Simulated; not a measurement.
# Scandium, fcc under PBE: structure, energy and stiffness

The plan for scandium in the fcc structure: relax it, solve it on a dense k-mesh, then scale the cell to 7 volumes from 88 to 112 % of the relaxed one and try a fit of the equation of state. The start is ferromagnetic. The k-meshes are 12×12×12 for the relaxation; 19×19×19 for the dense run; 13×13×13 for the volumes.

This is Sc in the fcc structure; at room conditions it is hcp.

Program: an electronic-structure code. Level of theory: DFT PBE, plane waves (420 eV) with PAW, scalar-relativistic. These are calculated values, not measurements.

## (1) The system as given

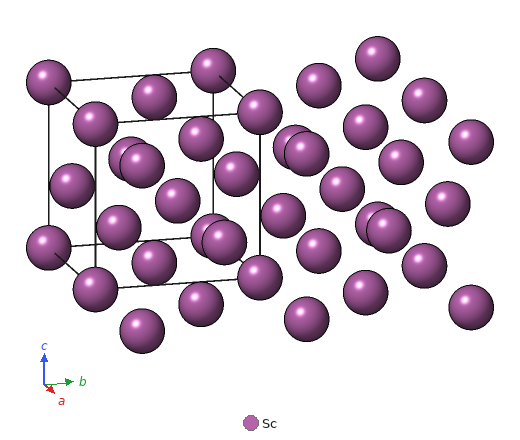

Start, viewed slightly off an axis; scandium pink. 2×2×1 conventional cells are drawn; the run uses a primitive one. Any atoms on the faces are drawn again on the opposite ones.

Structure file:

```xyz
1
Lattice="0.0000 2.3209 2.3209 2.3209 0.0000 2.3209 2.3209 2.3209 0.0000" Properties=species:S:1:pos:R:3 pbc="T T T"
Sc    0.0000    0.0000    0.0000
```

Starting moments (μB): +1.

## (2) Relaxing cell and atoms

input.yaml

```yaml
crystal:
  lattice:
    - [0.0, 2.3208600778, 2.3208600778]
    - [2.3208600778, 0.0, 2.3208600778]
    - [2.3208600778, 2.3208600778, 0.0]
  atoms:
    - { symbol: Sc, position: [0.0, 0.0, 0.0], spin: 1.0 }
hamiltonian:
  xc: pbe
  pseudopotentials:
    kind: paw
    paw:
      Sc: "pseudopotentials/Sc.paw"
basis:
  ecutwfc: 420
  fft_grid_basis: typed
kpoints:
  mp_grid: { grid: [12, 12, 12], shift: [0, 0, 0] }
magnetization:
  spin_polarized: true
scf:
  occupations: { method: fermi_dirac, width: 0.05 }
relax:
  max_steps: 60
  f_tol: 0.01
  cell: {}
```

Launch:

```
> dft run input.yaml --threads 2 --pin off --max-ram 6144MiB --backend cpu --events-out ev --progress --plain --runs-dir out
```

What it wrote:

```text
Warning: RAYON_NUM_THREADS=2 ignored (pool sized by the plan → 2); use --threads N
Engine: dft, aarch64-unknown-linux-gnu
Pseudopotentials: kind: paw
Pseudopotential: Sc, paw, valence charge 11, recommended cutoff 420 eV (normal), <dir>
Functional definition: PBE
  parameter kappa = 0.804
  parameter beta = 0.06672455060314922
  exchange = pbe_x(kappa = kappa, mu = beta*pi^2/3)
  correlation = pbe_c(beta = beta)
Crystal: 1 atoms, lattice volume = 25.002 Å³
Basis set: ecut = 420 eV, 531 PW (Γ), exchange–correlation on 48×48×48 points (8 copies of the dense FFT grid, shifted against one another)
Bands: 10, of which v1, the nominal top of the filled ones, is band 6 counted from 1 (5 counted from 0)
Symmetry: 48 space group operations
Space group: Fm-3m (ITA 225), of the structure as read, at distance tolerance 2.9e-5 Å
Magnetic group: BNS 225.116 (UNI 1618), of the structure as read, at distance tolerance 2.9e-5 Å
k-points: 72 of 1728
Non-local potential: Sc, projectors of the file, l = 0: 3, l = 1: 2, l = 2: 3, l = 3: 1
PAW form: soft (Blöchl's): semilocal exchange-correlation on the pseudo side does not see the compensation charge
PAW one-centre angular grid: Sc, 590 points (default); XC on 64 Gauss nodes
Initial density: superposition of atomic densities (chi_scale 0.1, normalization cell)
Starting moments: Σ|m| = 1 μB on 1 of 1 site
Initial wavefunctions: pseudopotential atomic-orbital guess
Functional: x = pbe(κ = 0.804, μ = 0.2195149727645171), c = pbe(β = 0.06672455060314922)
iter 1 solved again at ethr=1.42e-3 eV; its pass at ethr=3.10e-3 eV (dr2=1.56e-1 eV) is discarded
SCF iter   1: F=—  HF=-2135.654718 eV  |F-HF|=—  |Δ(HF+E_count)|=         —  Δρ=3.02e-2 (↑3.02e-2 ↓1.28e-2)  dr2=1.57e-1  dr2_m=9.87e-2  M=0.742 μB ∫|m|=0.742 μB  β_m=0.30  ethr=1.42e-3  ⟨swp⟩=1.0  Hψ=9707  notcnv=0
Mixer restart at iter 1: flushing history
preconditioner: auto → none  [metal: Δε(μ)=0.001 eV  Ē_g=4.275 eV  σ=0.050 eV  W_gap=0.00  n_scr=8 (ndim 8)  ℏωp=12.9 eV  f_vac=0.000  D(μ)=1.76/eV (n_scr^D=14)  sad-step TF]
SCF iter   2: F=—  HF=-2135.830986 eV  |F-HF|=—  |Δ(HF+E_count)|=         —  Δρ=3.13e-2 (↑3.13e-2 ↓1.99e-2)  dr2=8.96e-2  dr2_m=1.44e-1  M=0.336 μB ∫|m|=0.336 μB  β_m=0.30  ethr=1.42e-3  ⟨swp⟩=2.0  Hψ=2064  notcnv=0
Mixer restart at iter 2: flushing history
SCF iter   3: F=—  HF=-2135.774345 eV  |F-HF|=—  |Δ(HF+E_count)|=   5.66e-2  Δρ=2.01e-2 (↑2.01e-2 ↓1.66e-2)  dr2=1.84e-2  dr2_m=7.46e-2  M=0.316 μB ∫|m|=0.316 μB  β_m=0.56  ethr=8.15e-4  ⟨swp⟩=2.1  Hψ=2247  notcnv=0
SCF iter   4: F=—  HF=-2135.763993 eV  |F-HF|=—  |Δ(HF+E_count)|=   1.04e-2  Δρ=5.17e-3 (↑5.17e-3 ↓4.60e-3)  dr2=1.88e-4  dr2_m=5.43e-3  M=0.230 μB ∫|m|=0.230 μB  β_m=0.63  ethr=1.68e-4  ⟨swp⟩=2.1  Hψ=2163  notcnv=0
SCF iter   5: F=—  HF=-2135.766088 eV  |F-HF|=—  |Δ(HF+E_count)|=   2.10e-3  Δρ=1.39e-3 (↑1.39e-3 ↓1.38e-3)  dr2=1.16e-4  dr2_m=4.11e-4  M=0.163 μB ∫|m|=0.163 μB  β_m=0.82  ethr=1.71e-6  ⟨swp⟩=2.4  Hψ=2099  notcnv=0
SCF iter   6: F=—  HF=-2135.767669 eV  |F-HF|=—  |Δ(HF+E_count)|=   1.58e-3  Δρ=7.23e-4 (↑7.23e-4 ↓6.32e-4)  dr2=3.10e-5  dr2_m=1.00e-4  M=0.086 μB ∫|m|=0.086 μB  β_m=0.91  ethr=1.05e-6  ⟨swp⟩=2.0  Hψ=2182  notcnv=0
SCF iter   7: F=—  HF=-2135.768459 eV  |F-HF|=—  |Δ(HF+E_count)|=   7.90e-4  Δρ=2.60e-4 (↑1.69e-4 ↓2.60e-4)  dr2=1.06e-5  dr2_m=9.14e-6  M=0.018 μB ∫|m|=0.018 μB  β_m=0.95  ethr=2.82e-7  ⟨swp⟩=2.0  Hψ=2292  notcnv=0
SCF iter   8: F=—  HF=-2135.768493 eV  |F-HF|=—  |Δ(HF+E_count)|=   3.34e-5  Δρ=4.28e-5 (↑2.75e-5 ↓4.28e-5)  dr2=1.72e-7  dr2_m=2.69e-7  M=-0.001 μB ∫|m|=0.001 μB  β_m=0.98  ethr=9.61e-8  ⟨swp⟩=2.0  Hψ=2142  notcnv=0
SCF iter   9: F=—  HF=-2135.768493 eV  |F-HF|=—  |Δ(HF+E_count)|=   2.95e-7  Δρ=1.21e-5 (↑9.85e-6 ↓1.21e-5)  dr2=7.35e-9  dr2_m=2.64e-8  M=0.001 μB ∫|m|=0.001 μB  β_m=0.99  ethr=1.56e-9  ⟨swp⟩=2.0  Hψ=2229  notcnv=0
SCF iter  10: F=—  HF=-2135.768493 eV  |F-HF|=—  |Δ(HF+E_count)|=   9.77e-8  Δρ=1.58e-6 (↑1.58e-6 ↓1.44e-6)  dr2=5.80e-11  dr2_m=4.99e-10  M=0.000 μB ∫|m|=0.000 μB  β_m=0.99  ethr=6.68e-11  ⟨swp⟩=2.0  Hψ=2234  notcnv=0
SCF iter  11: F=—  HF=-2135.768493 eV  |F-HF|=—  |Δ(HF+E_count)|=   3.74e-9  Δρ=2.70e-7 (↑2.70e-7 ↓2.46e-7)  dr2=2.97e-13  dr2_m=1.51e-11  M=-0.000 μB ∫|m|=0.000 μB  β_m=1.00  ethr=1.00e-12  ⟨swp⟩=2.5  Hψ=2319  notcnv=0
SCF iter  12: F=-2135.768493 eV  HF=-2135.768493 eV  |F-HF|=1.36e-12  |Δ(HF+E_count)|=  1.20e-10  Δρ=2.53e-8 (↑2.53e-8 ↓2.47e-8)  dr2=1.76e-15  dr2_m=1.41e-13  M=0.000 μB ∫|m|=0.000 μB  ethr=1.00e-12  ⟨swp⟩=1.0  Hψ=3689  notcnv=0
WARN: the starting moments were not kept: the SCF closed with an absolute magnetisation of 7.4e-7 μB, where they sum to 1 μB in size (1 site). That is at most 0.1 of that sum. Measured as dr2_m measures the in/out step, that magnetisation stands 7.8e-14 eV from none, at or under the dr2_threshold of 1.0e-7 eV: it is no larger than a step whose dr2_m would equal this threshold. The system may hold no moment; this SCF shows only that its start led to no more than that. To try another start: raise the starting moments (crystal.atoms[].spin, magnetization.per_species, magnetization.initial_magnetization, or on a non-collinear deck that types none of these the spinor_matrix: blocks that start its atoms; where the total moment is fixed, keep their sum and leave initial_magnetization as it is; typed ones take the place of any that the run laid by itself, positive ones on a crystal's lanthanoids without a Hubbard term where scf.initial_density.shell_occupations: [] is typed) or, if the notice of its spin-set hold's release reads "site moments contracting" or "site moments show no strong build", lengthen the hold (scf.mixing.spin_hold: { on: { confirm: 4 } }). Each may lead to a state that holds a moment. A second SCF, from the converged charge density, with the starting moments and any scf.initial_density.shell_occupations laid on it anew, would have followed, and was not run: the deck does not ask for one (magnetization.retry_lost_moments is false, the default). To let it run, set magnetization.retry_lost_moments: true and run the deck again, where that key's refused combinations let it; where memory then withholds it, that run's warning says so.
SCF 1 converged in 12 iterations: F = -2135.768493 eV  dr2 = 1.76e-15
relax step   1: F+E_penalty+E_count = -2135.76849307 eV  Δ(F+E_penalty+E_count) = +0.000e0 eV  max|allowed force component| = 0.000e0 eV/Å  Δτ_max = 0.0000 Å  P = -0.668 GPa  Ω = 25.002 Å³  (12 SCF iters, dr2 threshold 1.00e-7 eV, accepted)
Crystal: 1 atoms, lattice volume = 24.647 Å³
Initial density: handed on by an earlier stage of this run
Starting moments: Σ|m| = 1 μB on 1 of 1 site; this step starts from the density that it was given
Initial wavefunctions: those handed on with the density
iter 1 solved again at ethr=3.18e-7 eV; its pass at ethr=3.10e-3 eV (dr2=3.50e-5 eV) is discarded
SCF iter   1: F=—  HF=-2135.768942 eV  |F-HF|=—  |Δ(HF+E_count)|=         —  Δρ=4.48e-4 (↑4.48e-4 ↓2.81e-4)  dr2=3.19e-5  dr2_m=2.69e-5  M=0.008 μB ∫|m|=0.008 μB  β_m=0.65  ethr=3.18e-7  ⟨swp⟩=2.0  Hψ=9492  notcnv=0
preconditioner: auto → none  [metal: Δε(μ)=0.095 eV  Ē_g=3.892 eV  σ=0.050 eV  W_gap=0.44  n_scr=0 (ndim 8)  ℏωp=13.0 eV  f_vac=0.000  D(μ)=1.86/eV (n_scr^D=14)]
SCF iter   2: F=—  HF=-2135.769055 eV  |F-HF|=—  |Δ(HF+E_count)|=   1.13e-4  Δρ=2.50e-4 (↑1.61e-4 ↓2.50e-4)  dr2=1.14e-5  dr2_m=7.32e-6  M=0.006 μB ∫|m|=0.006 μB  β_m=0.46  ethr=2.90e-7  ⟨swp⟩=2.3  Hψ=2138  notcnv=0
SCF iter   3: F=—  HF=-2135.769132 eV  |F-HF|=—  |Δ(HF+E_count)|=   7.68e-5  Δρ=1.66e-4 (↑1.13e-4 ↓1.66e-4)  dr2=2.06e-6  dr2_m=4.20e-6  M=0.005 μB ∫|m|=0.005 μB  β_m=0.73  ethr=1.04e-7  ⟨swp⟩=2.4  Hψ=2242  notcnv=0
SCF iter   4: F=—  HF=-2135.769222 eV  |F-HF|=—  |Δ(HF+E_count)|=   9.00e-5  Δρ=5.93e-5 (↑3.46e-5 ↓5.93e-5)  dr2=1.17e-6  dr2_m=3.53e-7  M=0.003 μB ∫|m|=0.003 μB  β_m=0.87  ethr=1.87e-8  ⟨swp⟩=2.0  Hψ=2176  notcnv=0
SCF iter   5: F=—  HF=-2135.769231 eV  |F-HF|=—  |Δ(HF+E_count)|=   9.52e-6  Δρ=1.36e-5 (↑1.36e-5 ↓1.32e-5)  dr2=2.86e-10  dr2_m=4.04e-8  M=0.001 μB ∫|m|=0.001 μB  β_m=0.93  ethr=1.06e-8  ⟨swp⟩=2.0  Hψ=2228  notcnv=0
SCF iter   6: F=—  HF=-2135.769231 eV  |F-HF|=—  |Δ(HF+E_count)|=   5.69e-9  Δρ=6.26e-6 (↑6.26e-6 ↓4.78e-6)  dr2=2.96e-8  dr2_m=2.34e-9  M=0.000 μB ∫|m|=0.000 μB  β_m=0.97  ethr=2.60e-12  ⟨swp⟩=3.5  Hψ=3059  notcnv=0
iter 7 did not close the SCF: its close was put off for a magnetic moment that had not settled (scf_convergence_deferred on its scf_iter line)
SCF iter   7: F=-2135.769232 eV  HF=-2135.769232 eV  |F-HF|=1.07e-8  |Δ(HF+E_count)|=   2.21e-7  Δρ=3.90e-6 (↑3.05e-6 ↓3.90e-6)  dr2=1.61e-8  dr2_m=2.93e-10  M=-0.000 μB ∫|m|=0.000 μB  β_m=0.98  ethr=2.60e-12  ⟨swp⟩=1.0  Hψ=4495  notcnv=0
SCF iter   8: F=-2135.769232 eV  HF=-2135.769232 eV  |F-HF|=4.55e-13  |Δ(HF+E_count)|=   3.38e-9  Δρ=1.51e-7 (↑1.05e-7 ↓1.51e-7)  dr2=6.45e-12  dr2_m=2.76e-12  M=-0.000 μB ∫|m|=0.000 μB  ethr=2.60e-12  ⟨swp⟩=1.0  Hψ=4314  notcnv=0
the starting moments were not kept: the SCF closed with an absolute magnetisation of 1.2e-5 μB, where they sum to 1 μB in size (1 site). That is at most 0.1 of that sum. Measured as dr2_m measures the in/out step, that magnetisation stands 2.1e-11 eV from none, at or under the dr2_threshold of 1.0e-7 eV: it is no larger than a step whose dr2_m would equal this threshold.
SCF 2 converged in 8 iterations: F = -2135.769232 eV  dr2 = 6.45e-12
relax step   2: F+E_penalty+E_count = -2135.76923165 eV  Δ(F+E_penalty+E_count) = -7.386e-4 eV  max|allowed force component| = 0.000e0 eV/Å  Δτ_max = 0.0000 Å  P = +0.057 GPa  Ω = 24.647 Å³  energy of the carried Pulay correction = +5.167e-5 eV  (8 SCF iters, dr2 threshold 1.00e-7 eV, accepted)
Crystal: 1 atoms, lattice volume = 24.674 Å³
iter 1 solved again at ethr=1.91e-9 eV; its pass at ethr=3.10e-3 eV (dr2=2.10e-7 eV) is discarded
SCF iter   1: F=—  HF=-2135.769231 eV  |F-HF|=—  |Δ(HF+E_count)|=         —  Δρ=3.49e-5 (↑3.49e-5 ↓2.18e-5)  dr2=1.96e-7  dr2_m=1.63e-7  M=-0.001 μB ∫|m|=0.001 μB  β_m=0.65  ethr=1.91e-9  ⟨swp⟩=2.0  Hψ=9172  notcnv=0
preconditioner: auto → none  [metal: Δε(μ)=0.107 eV  Ē_g=3.869 eV  σ=0.050 eV  W_gap=0.48  n_scr=0 (ndim 8)  ℏωp=12.9 eV  f_vac=0.000  D(μ)=1.86/eV (n_scr^D=14)]
SCF iter   2: F=—  HF=-2135.769231 eV  |F-HF|=—  |Δ(HF+E_count)|=   7.14e-7  Δρ=1.98e-5 (↑1.26e-5 ↓1.98e-5)  dr2=7.37e-8  dr2_m=4.51e-8  M=-0.000 μB ∫|m|=0.000 μB  β_m=0.46  ethr=1.78e-9  ⟨swp⟩=2.3  Hψ=2138  notcnv=0
SCF iter   3: F=—  HF=-2135.769232 eV  |F-HF|=—  |Δ(HF+E_count)|=   4.64e-7  Δρ=1.31e-5 (↑9.04e-6 ↓1.31e-5)  dr2=1.22e-8  dr2_m=2.65e-8  M=-0.000 μB ∫|m|=0.000 μB  β_m=0.73  ethr=6.70e-10  ⟨swp⟩=2.4  Hψ=2227  notcnv=0
SCF iter   4: F=—  HF=-2135.769232 eV  |F-HF|=—  |Δ(HF+E_count)|=   5.64e-7  Δρ=4.74e-6 (↑2.77e-6 ↓4.74e-6)  dr2=7.75e-9  dr2_m=2.22e-9  M=-0.000 μB ∫|m|=0.000 μB  β_m=0.87  ethr=1.11e-10  ⟨swp⟩=2.0  Hψ=2178  notcnv=0
iter 5 did not close the SCF: its close was put off for a magnetic moment that had not settled (scf_convergence_deferred on its scf_iter line)
SCF iter   5: F=-2135.769232 eV  HF=-2135.769232 eV  |F-HF|=4.05e-10  |Δ(HF+E_count)|=   5.98e-8  Δρ=9.29e-7 (↑9.16e-7 ↓9.29e-7)  dr2=1.46e-11  dr2_m=1.89e-10  M=-0.000 μB ∫|m|=0.000 μB  β_m=0.93  ethr=7.04e-11  ⟨swp⟩=1.5  Hψ=4358  notcnv=0
iter 6 did not close the SCF: its close was put off for a magnetic moment that had not settled (scf_convergence_deferred on its scf_iter line)
SCF iter   6: F=-2135.769232 eV  HF=-2135.769232 eV  |F-HF|=5.82e-10  |Δ(HF+E_count)|=   1.63e-9  Δρ=8.54e-7 (↑8.54e-7 ↓7.62e-7)  dr2=8.75e-10  dr2_m=1.16e-11  M=-0.000 μB ∫|m|=0.000 μB  β_m=0.97  ethr=1.00e-12  ⟨swp⟩=1.0  Hψ=4303  notcnv=0
SCF iter   7: F=-2135.769232 eV  HF=-2135.769232 eV  |F-HF|=7.59e-11  |Δ(HF+E_count)|=  1.55e-10  Δρ=3.17e-7 (↑2.53e-7 ↓3.17e-7)  dr2=1.12e-10  dr2_m=1.47e-12  M=0.000 μB ∫|m|=0.000 μB  ethr=1.00e-12  ⟨swp⟩=1.0  Hψ=4247  notcnv=0
the starting moments were not kept: the SCF closed with an absolute magnetisation of 8.6e-6 μB, where they sum to 1 μB in size (1 site). That is at most 0.1 of that sum. Measured as dr2_m measures the in/out step, that magnetisation stands 1.0e-11 eV from none, at or under the dr2_threshold of 8.0e-9 eV: it is no larger than a step whose dr2_m would equal this threshold.
SCF 3 converged in 7 iterations: F = -2135.769232 eV  dr2 = 1.12e-10
relax step   3: F+E_penalty+E_count = -2135.76923239 eV  Δ(F+E_penalty+E_count) = -7.397e-7 eV  max|allowed force component| = 0.000e0 eV/Å  Δτ_max = 0.0000 Å  P = -0.001 GPa  Ω = 24.674 Å³  energy of the carried Pulay correction = +4.764e-5 eV  (7 SCF iters, dr2 threshold 8.03e-9 eV, accepted)
Initial wavefunctions: pseudopotential atomic-orbital guess (no wavefunctions were taken with the density)
iter 1 solved again at ethr=1.59e-8 eV; its pass at ethr=3.10e-3 eV (dr2=1.75e-6 eV) is discarded
SCF iter   1: F=—  HF=-2135.769190 eV  |F-HF|=—  |Δ(HF+E_count)|=         —  Δρ=8.82e-6 (↑8.81e-6 ↓8.82e-6)  dr2=1.02e-8  dr2_m=2.09e-12  M=0.000 μB ∫|m|=0.000 μB  β_m=0.65  ethr=1.59e-8  ⟨swp⟩=3.1  Hψ=11122  notcnv=0
preconditioner: auto → none  [metal: Δε(μ)=0.108 eV  Ē_g=3.871 eV  σ=0.050 eV  W_gap=0.49  n_scr=0 (ndim 8)  ℏωp=12.9 eV  f_vac=0.000  D(μ)=1.86/eV (n_scr^D=14)]
SCF iter   2: F=—  HF=-2135.769189 eV  |F-HF|=—  |Δ(HF+E_count)|=   1.26e-6  Δρ=3.00e-6 (↑3.00e-6 ↓3.00e-6)  dr2=1.18e-9  dr2_m=1.28e-12  M=0.000 μB ∫|m|=0.000 μB  β_m=0.60  ethr=9.30e-11  ⟨swp⟩=2.1  Hψ=1962  notcnv=0
SCF iter   3: F=—  HF=-2135.769189 eV  |F-HF|=—  |Δ(HF+E_count)|=   2.17e-9  Δρ=5.41e-7 (↑5.19e-7 ↓5.41e-7)  dr2=1.32e-10  dr2_m=6.52e-13  M=0.000 μB ∫|m|=0.000 μB  β_m=0.58  ethr=1.07e-11  ⟨swp⟩=1.8  Hψ=1707  notcnv=0
SCF iter   4: F=—  HF=-2135.769189 eV  |F-HF|=—  |Δ(HF+E_count)|=  4.66e-10  Δρ=2.27e-7 (↑2.22e-7 ↓2.27e-7)  dr2=2.62e-11  dr2_m=4.57e-13  M=0.000 μB ∫|m|=0.000 μB  β_m=0.79  ethr=1.20e-12  ⟨swp⟩=2.6  Hψ=2278  notcnv=0
SCF iter   5: F=—  HF=-2135.769189 eV  |F-HF|=—  |Δ(HF+E_count)|=  2.74e-10  Δρ=3.73e-8 (↑3.73e-8 ↓3.39e-8)  dr2=4.82e-13  dr2_m=1.41e-13  M=0.000 μB ∫|m|=0.000 μB  β_m=0.89  ethr=1.00e-12  ⟨swp⟩=2.0  Hψ=1842  notcnv=0
SCF iter   6: F=-2135.769189 eV  HF=-2135.769189 eV  |F-HF|=4.55e-13  |Δ(HF+E_count)|=  8.64e-12  Δρ=1.58e-8 (↑1.47e-8 ↓1.58e-8)  dr2=8.70e-14  dr2_m=2.33e-14  M=0.000 μB ∫|m|=0.000 μB  ethr=1.00e-12  ⟨swp⟩=2.9  Hψ=4604  notcnv=0
the starting moments were not kept: the SCF closed with an absolute magnetisation of 1.1e-6 μB, where they sum to 1 μB in size (1 site). That is at most 0.1 of that sum. Measured as dr2_m measures the in/out step, that magnetisation stands 1.8e-13 eV from none, at or under the dr2_threshold of 1.0e-11 eV: it is no larger than a step whose dr2_m would equal this threshold.
SCF 4 converged in 6 iterations: F = -2135.769189 eV  dr2 = 8.70e-14
relax step   4: F+E_penalty+E_count = -2135.76918861 eV  Δ(F+E_penalty+E_count) = +4.378e-5 eV  max|allowed force component| = 0.000e0 eV/Å  Δτ_max = 0.0000 Å  P = -0.000 GPa  Ω = 24.674 Å³  stress off target by 4.78e-4 GPa  SCF on the basis re-selected at this cell (its energy is not comparable with the rows above)  (6 SCF iters)
basis re-selected at this cell: Δ(F+E_penalty+E_count) = +4.378e-5 eV, ΔP = +0.000 GPa vs the last step (what re-selecting the basis moved, of the pressure what is left beyond the Pulay correction that the steps carried, after the strain that the cell walked since its last selection, with what the two solves' SCF thresholds leave and, on support functions, any second-order correction that the steps lacked; it is no measure of the basis error at this ecutwfc). This SCF's stress stands 4.78e-4 GPa from its target on what of the cell is left free (relax.cell.stress_tol is 5.00e-2 GPa) and its largest allowed force component is 0.00e0 eV/Å (relax.f_tol is 1.00e-2 eV/Å): within both
SCF converged after 6 iterations
Magnetization: 0.0000 μB (5.5000 up, 5.5000 down)
Absolute magnetization: 0.0000 μB (∫|ρ↑−ρ↓|)
Spin contamination: 0.0000 ħ² per cell (⟨S²⟩ above its minimum at these occupations)
Per-site moments (μB) at R_I (Å): [(7.280709084420032e-7, 1.3479572312290178)]
Free energy (F): -2135.769189 eV
Harris-Foulkes:  -2135.769189 eV  (|F-HF|=4.55e-13)
Internal energy: -2135.753416 eV  (E = F + TS)
E sigma→0 (E₀):  -2135.761302 eV
Entropy (-TS):   -0.015773 eV (-15.773 meV/atom)
Fermi energy:    9.303915 eV
--- Per-component energies (eV) ---
  E_band       = -168.544407
  E_kinetic    = 260.359201
  E_local      = -843.846071  (includes V_loc(G=0)·N_el)
  E_nonlocal   = 83.371000
  E_hartree    = 288.201641
  E_xc         = -104.011767
  E_vxc        = -128.721941  (∫ρ·V_xc dr)
  E_paw        = -955.523890  (= ΣΔE_a)
  E_vpaw       = -116.109895  (= ΣTr[D̂ρ^β])
  E_aug_tail   = 0.000011  (compensation charges beyond the density's cutoff)
  E_ewald      = -864.303541
  E_smearing   = -0.015773  (= −TS)
  E_closure    = 0.000000  (closes the sum)
  Σ components = -2135.769189   (vs F -2135.769189, Δ=0.00e0)
--- Forces (eV/Å), atoms counted from 1 ---
  atom   1  Sc    -0.00000000    -0.00000000     0.00000000
  max |Σ_I F_I| component: 1.75e-32 eV/Å
--- Stress (GPa, compression-positive) ---
       -0.000478       0.000000      -0.000000
        0.000000      -0.000478      -0.000000
       -0.000000       0.000000      -0.000478
  P = ⅓ Tr σ = -0.0005 GPa (-0.005 kbar)
--- Relaxed structure (3 steps of the walk, 3 accepted, 1 SCFs on fresh bases) ---
  F+E_penalty+E_count = -2135.76918861 eV   max|allowed force component| = 0.000e0 eV/Å   (the final SCF, on the basis selected at the relaxed cell)
  cell:  # Å, volume = 24.6741 Å³
    - [6.687675793175461e-35, 2.310665936852076, 2.310665936852076]
    - [2.310665936852076, -1.2101508578127026e-33, 2.310665936852076]
    - [2.310665936852076, 2.310665936852076, -1.4967655346630803e-34]
  atoms:
    - { symbol: Sc, position: [0.0, 0.0, 0.0] }
```

Run time: 4.4 s. Hardware: 2 threads of Arm Neoverse V2, shared host; peak memory 0.29 GiB.

Step by step:

```tsv
step	energy change (meV/atom)	largest force (eV/Å)	pressure (GPa)	volume (Å³/atom)
1	0.00	0.0000	-0.67	25.002
2	-0.74	0.0000	0.06	24.647
3	-0.74	0.0000	0.00	24.674
4	-0.70	0.0000	0.00	24.674
```

Steps that repeat a cell are solved on a basis chosen anew, so their changes of energy are no gain of the relaxation.

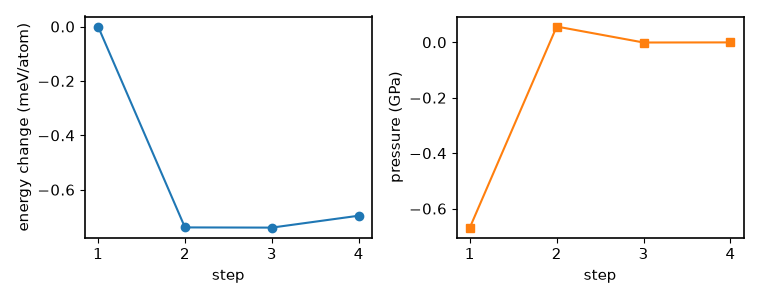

Energy and pressure over the accepted steps.

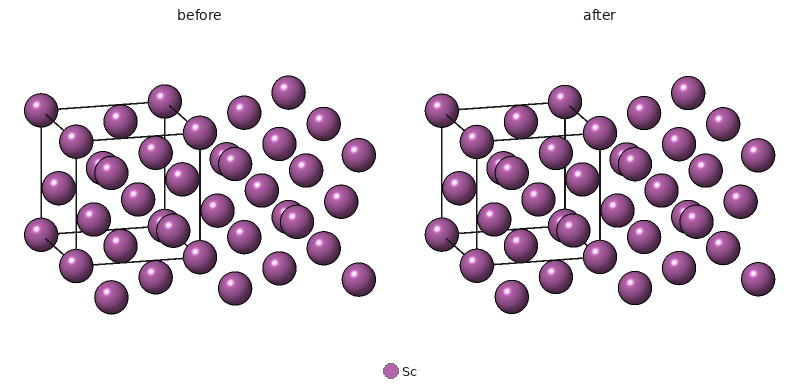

Before and after, at one scale. The cells drawn are those of the first picture.

Changes in the cell that was computed:

|  | before | after | change |
| --- | --- | --- | --- |
| a (Å) | 3.282 | 3.268 | -0.4 % |
| b (Å) | 3.282 | 3.268 | -0.4 % |
| c (Å) | 3.282 | 3.268 | -0.4 % |
| volume (Å³/atom) | 25.002 | 24.674 | -1.3 % |
| shortest distance (Å) | 3.282 | 3.268 | -0.4 % |
| space group (spins left aside) | Fm-3m | Fm-3m | same |

[end of part 1 of 2]
